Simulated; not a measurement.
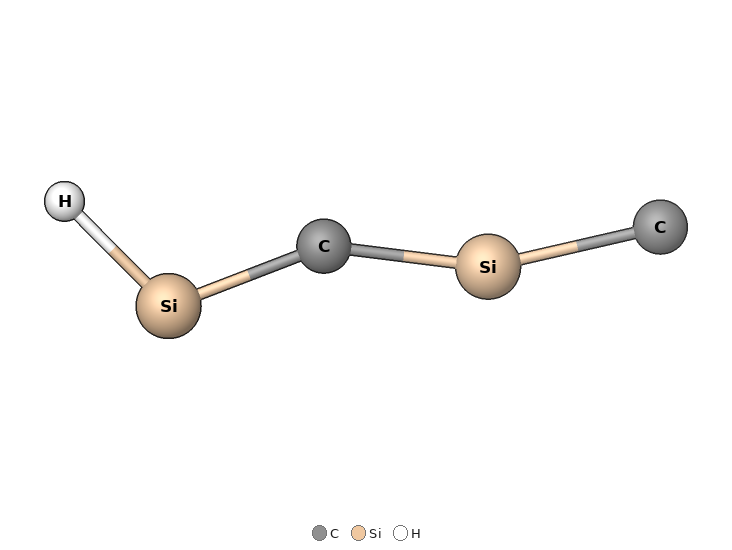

Charge 0, doublet. Computed geometry: PBE0-D4/def2-TZVP optimisation. No frequency run is at hand to confirm it as a minimum. Level of theory: UKS r2SCAN-D4/def2-TZVPP.

### What is the ⟨S²⟩ of the determinant?

1.418.

The determinant isn't a pure spin state (⟨S²⟩ up to 1.42).

Cost: the r2SCAN-D4/def2-TZVPP run behind this (5 atoms in its input) took 43 s of wall time on 2 threads of Arm Neoverse V1. The host was shared, and the program was a development build.
